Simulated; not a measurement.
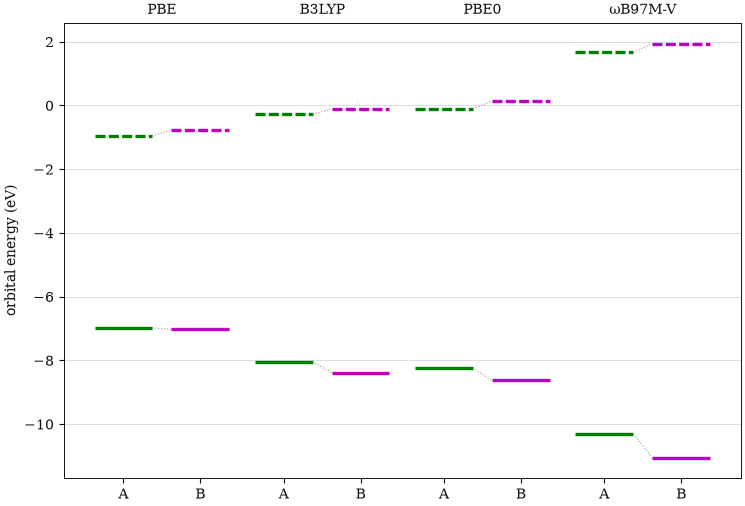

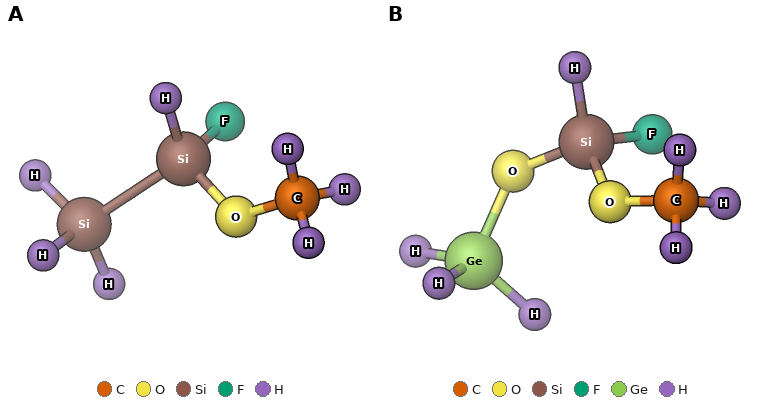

One change: A, CH₇FOSi₂ (SMILES CO[Si@@H](F)[SiH3]), becomes B, CH₇FGeO₂Si (SMILES CO[Si@@H](F)[O][GeH3]). SiH₃ on Si is replaced by GeH₃O (bound through O). HOMO (solid) and LUMO (dashed) computed in def2-TZVPP at PBE0-D4/def2-TZVP geometries, both minima by their frequencies, gas phase. Empty levels above zero depend strongly on the basis.

### What does the change do to HOMO and LUMO?

PBE: the HOMO falls by 0.04 eV, the LUMO rises by 0.18 eV, and the separation goes from 6.03 to 6.25 eV. B3LYP: the HOMO falls by 0.35 eV, the LUMO rises by 0.16 eV, and the separation goes from 7.77 to 8.28 eV. PBE0: the HOMO falls by 0.39 eV, the LUMO rises by 0.23 eV, and the separation goes from 8.14 to 8.76 eV. ωB97M-V: the HOMO falls by 0.73 eV, the LUMO rises by 0.28 eV, and the separation goes from 11.98 to 12.99 eV.

### Do the functionals agree on the effect?

They agree on the direction for both levels; the HOMO shift lies between −0.73 and −0.04 eV and the LUMO shift between 0.16 and 0.28 eV, while the separations themselves differ by up to 6.7 eV between functionals.

Known limits of this run: one conformer of each flexible molecule.
